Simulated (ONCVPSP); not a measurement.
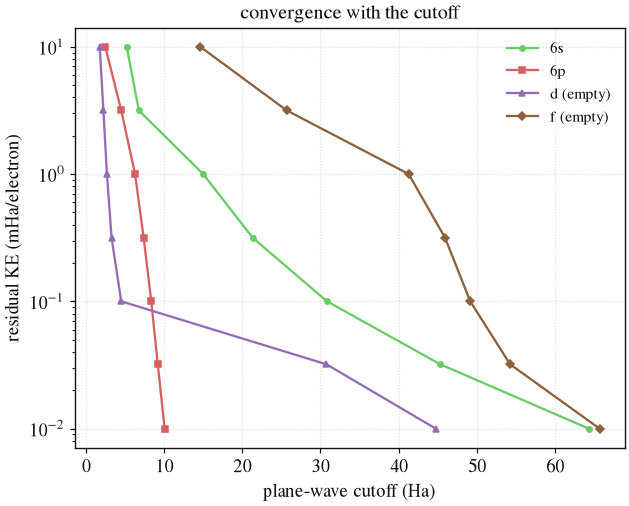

Residual kinetic energy of the pseudo-waves (the first of each channel, and further valence shells) beyond the plane-wave cutoff, as the generator prints it.

```json
{
  "Element": "francium",
  "Generator": "ONCVPSP 4.0.1",
  "Type": "optimised norm-conserving Vanderbilt (ONCV)",
  "Functional": "PBE",
  "Relativity": "scalar-relativistic",
  "Frozen core": "[Xe] 4f14 5d10",
  "Valence charge": "9",
  "Reference configuration": "6s2 6p6 (charge +1)",
  "Partial waves": "6s: rc 2.05 bohr, ncon 3, nbas 6, qcut 3.6 1/bohr, 2 projectors, debl 1.2 Ha; 6p: rc 3.15 bohr, ncon 4, nbas 8, qcut 5.3 1/bohr, 3 projectors, debl 3.6 Ha; d scattering state at 0.44 Ha: rc 2.45 bohr, ncon 5, nbas 9, qcut 4 1/bohr, 2 projectors, debl 2.9 Ha; f scattering state at 0.42 Ha: rc 2.05 bohr, ncon 4, nbas 7, qcut 5.3 1/bohr, local",
  "Local potential": "the f channel",
  "Core correction": "none"
}
```

In the s channel the program set the typed energies aside and used -1.240, 0.250 Ha. In the d channel the program set the typed energies aside and used 0.050, 2.950 Ha.

Which cutoffs does the potential need for its occupied states?

15 Ha for 1 mHa and 31 Ha for 0.1 mHa per electron. The first is set by 6s.

Which wave is the hardest at 1 mHa per electron, and which settings govern it?

f (empty), with rc = 2.05 bohr and qcut = 5.3 1/bohr. The optimisation minimises, but can't always remove, the kinetic energy above qcut²/2 = 14.0 Ha, and a larger rc would as a rule soften the wave at some cost in transferability.

Read the cutoffs for an error of 1 mHa per electron.

f (empty): 41 Ha; 6s: 15 Ha; 6p: 6.3 Ha; d (empty): 2.7 Ha.

The potential isn't sound: its ghost test gives GHOST(-) flagged for s at -260.8 eV; GHOST(+) flagged for s at 72.5 eV, p at 153.3 eV.

Cost: the ONCVPSP run behind this took 5.7 s (wall time) on one thread (processor not recorded).
